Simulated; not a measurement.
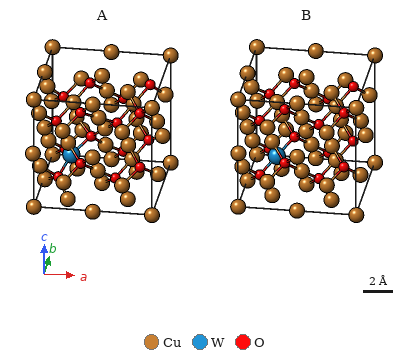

Two geometries of a defect cell of composition Cu31WO16 (cell charge +2), drawn at one scale. One is the start of a relaxation, the other its converged end. A ball-and-stick model of the cell of the calculation (origin shifted), seen from a free direction.

Theory: DFT, PBEsol, PAW, plane waves. Settings: plane-wave cutoff 420 eV; k-point mesh 1 × 1 × 1; mesh shifted by (0.25, 0.25, 0.25); collinear spin; atoms relaxed in a fixed cell; force threshold 0.03 eV/Å; at most 80 steps.

Question: Which geometry has the lower energy?

Answer: Structure A is the relaxed one. Over 5 geometry steps the energy falls by 0.728 eV per cell of the calculation. The largest force component goes from 1.7 to 0.02 eV/Å. A Cu atom moves most: 0.29 Å along [1 0 1]. By element the largest moves are Cu 0.29 Å, O 0.24 Å, W 0.21 Å. The cell stays as it was. Among the contacts that change: Cu–W 3.037 → 2.782 Å, Cu–W 2.957 → 2.739 Å, Cu–W 2.981 → 2.777 Å, Cu–W 2.950 → 2.782 Å. Bond angles that change, for instance: O–W–O 179.0° → 156.1°, Cu–O–W 109.1° → 129.4°, Cu–O–W 109.5° → 127.4°. Cost: 8.3 s on 1 × NVIDIA GB200 with 8 threads of Arm Neoverse-V2, peak memory 2 GiB.

Limits of the set-up: the periodic images lie only 8.4 Å apart, so the values are limited by the cell's size; the cell is charged, on a uniform background, and energies carry no finite-size correction.
